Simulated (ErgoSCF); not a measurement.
# One shape, several levels: RbLi (SMILES [Li][Rb])

We compute a comparison of 4 runs (HF/STO-3G, HF/3-21G, B3LYP/STO-3G, KT3/STO-3G) of RbLi. 

Program for the calculation: ErgoSCF 3.8.

3 further runs of the same task are left out: 3 that didn't finish.

**1. The system as given**

The species is RbLi (2 atoms), meant as a singlet with charge 0. As SMILES, `[Li][Rb]`. The shape comes from GFN2-xTB, which is rough for such elements, and wasn't checked as a minimum.

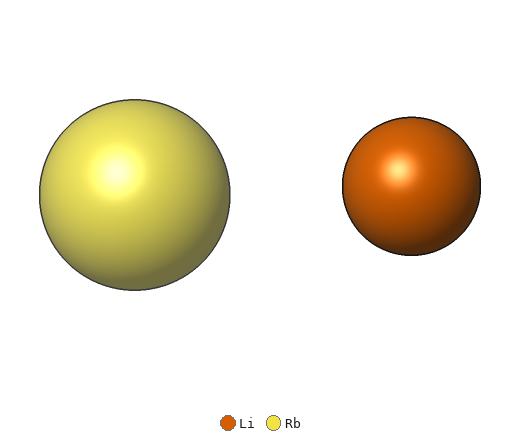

The structure, seen from a chosen angle (lithium orange, rubidium yellow).

**2. A single-point energy at HF/STO-3G (run 1)**

Contents of job.ego:

```
set_nthreads("env")
scf.use_diagonalization = 1
basis = "STO-3G"
scf.max_number_of_iterations = 120
scf.output_mulliken_pop = 1
tmpdir = "."
molecule_inline Angstrom
Li       0.000000       0.000000       0.000000
Rb       0.000000       0.000000       3.150370
EOF
run "HF"
```

The basis set STO-3G is read from a file made from the Basis Set Exchange's data (not shown).

Run with:

```console
$ ergo job.ego
```

Output:

```text
[...]
INSC SCF_general constructor, number of basis functions: 27
[...]
INSC Energy   1 =      -2599.94821254930
[...]
INDE E_LUMO =          0.20296173896
[...]
INSC Energy  10 =      -2915.02835582751  ( diff     -0.000000000019099 )
[...]
RESC CONVERGED after  10 iterations.
RESC FINAL ENERGY:      -2915.02835582751
[...]
INSC SCF: dipole_moment_x [atomic units] =       0.00000000
INSC SCF: dipole_moment_y [atomic units] =      -0.00000000
INSC SCF: dipole_moment_z [atomic units] =       3.90434230
[...]
```

Run time: 1.6 s. Hardware: 1 thread of Arm Neoverse V2, shared host; peak memory 0.26 GiB.

**3. A single-point energy at HF/3-21G (run 2)**

Contents of input.xyz:

```xyz
2

Li     0.000000     0.000000     0.000000
Rb     0.000000     0.000000     3.150370
```

Contents of ergo.in:

```
# HF on LiRb
set_nthreads(1)
scf.max_number_of_iterations = 120
scf.output_mulliken_pop = 1
basis = "3-21G"
tmpdir = "."
scf.use_diagonalization = 1
molecule "input.xyz"
run "HF"
```

The basis set 3-21G is read from a file made from the Basis Set Exchange's data (not shown).

Run with:

```console
$ ergo ergo.in
```

Output:

```text
[...]
INSC SCF_general constructor, number of basis functions: 35
[...]
INSC Energy   1 =      -2098.69480965881
[...]
INDE E_LUMO =          0.00062619416
[...]
INSC Energy  11 =      -2932.07738996543  ( diff      0.000000000000000 )
[...]
RESC CONVERGED after  11 iterations.
RESC FINAL ENERGY:      -2932.07738996543
[...]
INSC SCF: dipole_moment_x [atomic units] =      -0.00000000
INSC SCF: dipole_moment_y [atomic units] =      -0.00000000
INSC SCF: dipole_moment_z [atomic units] =       1.90301312
[...]
```

Run time: 1.9 s. Hardware: 1 thread of Arm Neoverse V2, shared host; peak memory 0.26 GiB.

Run 3 isn't shown in full; the table further down has it.

**4. A single-point energy at KT3/STO-3G (run 4)**

Contents of geom.xyz:

```xyz
2
LiRb
Li     0.000000     0.000000     0.000000
Rb     0.000000     0.000000     3.150370
```

Run with:

```console
$ ergo -m geom.xyz -e 'set_nthreads("env")' -e 'scf.max_number_of_iterations = 150' -e 'scf.output_mulliken_pop = 1' -e 'tmpdir = "."' -e 'XC.type = "Turbo"' -e 'basis = "STO-3G"' -e 'run "KT3"'
```

Output:

```text
[...]
INDF Weighted mixed functional:
[...]
INSC Energy   1 =      -2614.42383922314
[...]
INDE PURIFICATION CONVERGED after 33 iterations
[...]
INDE PURIFICATION CONVERGED after 36 iterations
[...]
INDE PURIFICATION CONVERGED after 34 iterations
[...]
INDE PURIFICATION CONVERGED after 34 iterations
[...]
INDE E(LUMO) - E(HOMO) <=          0.08600143068 =          2.34021815899 eV
[...]
INSC Energy  15 =      -2926.79163672725  ( diff     -0.000000000021373 )
[...]
RESC CONVERGED after  15 iterations.
RESC FINAL ENERGY:      -2926.79163672725
[...]
INSC SCF: dipole_moment_x [atomic units] =       0.00000000
INSC SCF: dipole_moment_y [atomic units] =       0.00000000
INSC SCF: dipole_moment_z [atomic units] =       3.27795461
[...]
```

Wall time 1.9 s (1 thread of Arm Neoverse V2, shared host); peak memory 0.26 GiB.

**5. Overview of the runs**

```
run         level  integration grid  radint   energy (Eh)  dipole moment (D)  wall time
  1     HF/STO-3G                 –       –  -2915.028356               9.92      1.6 s
  2      HF/3-21G                 –       –  -2932.077390               4.84      1.9 s
  3  B3LYP/STO-3G             Turbo   1e-11  -2916.515310               8.17      2.8 s
  4    KT3/STO-3G             Turbo       –  -2926.791637               8.33      1.9 s
```

**6. Summary of results**

| quantity | value |
| --- | --- |
| run 4: total energy | -2926.79164 Eh |
| run 4: dipole moment | 8.33 D |

The dipole moment (its size) runs from 4.84 D (HF/3-21G) to 9.92 D (HF/STO-3G). Totals of different functionals can't be ranked against each other. In runs 1, 3, 4 the basis is minimal, so the values are rough. In runs 1, 2, 3, 4 relativity is left out where basis or elements ask for it. All runs together took 8.1 s, the longest 2.8 s.
